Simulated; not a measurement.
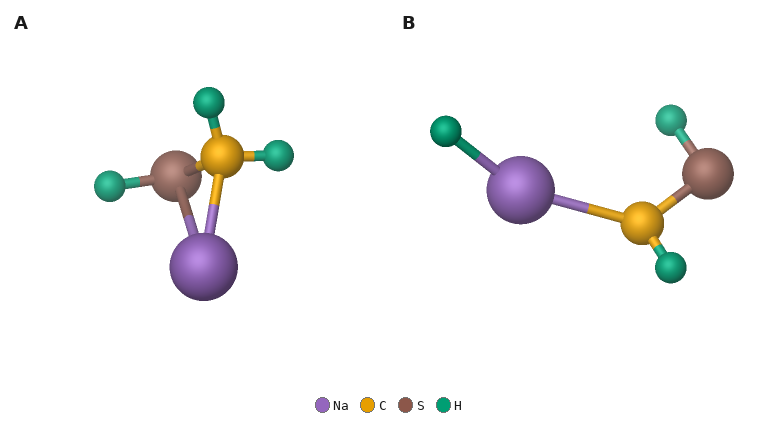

2 stationary structures of one formula. Geometries: PBE-D4/def2-SVP. Electronic energies: PBE-D4/def2-SVP, without zero-point energy. No frequency run is at hand to confirm each as a minimum.

### Which structure is the most stable?

A is lowest (C1); B lies 60.6 kcal/mol above it (C1).

Run times: of two timed runs behind this (inputs of 6 atoms), the shorter took 17 s of wall time and the longer 26 s, on 2 threads of Arm Neoverse V1. The hosts were shared, so the times are rough. The program was a development build.
